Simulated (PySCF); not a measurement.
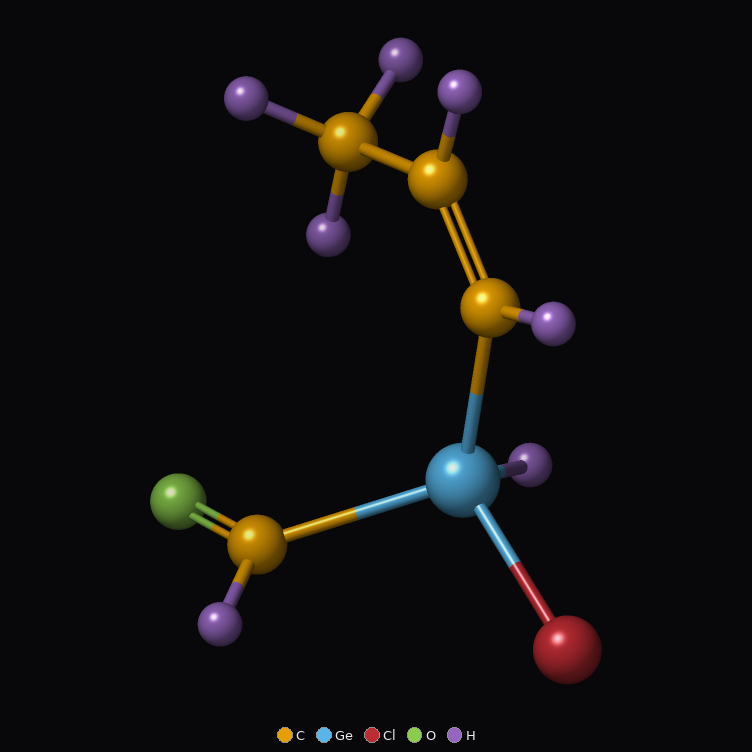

Computed geometry: GFN2-xTB optimisation. No frequency run is at hand to confirm it as a minimum. Properties computed with PBE0/def2-SVPD, gas phase (PySCF 2.14.0). Excitations: vertical, linear response.

Question: Estimate the dipole moment.

Answer: 2.23 D.

Question: Give the lowest vertical singlet excitation at this level.

Answer: 3.29 eV.

Question: Give the HOMO energy (Kohn–Sham orbital) at this level.

Answer: −7.16 eV.

Question: Estimate the brightest of the 8 lowest singlets.

Answer: 6.67 eV.

The geometry is semi-empirical. Around Ge such bond lengths and angles can be off by a tenth of an ångström or more and by several degrees, and values that hang on the shape move with them.

Cost: the TDDFT PBE0/def2-SVPD run behind this (14 atoms in its input) took 52 s on one thread of Arm Neoverse V2, with a peak memory of 0.87 GiB. The host was shared with other jobs.
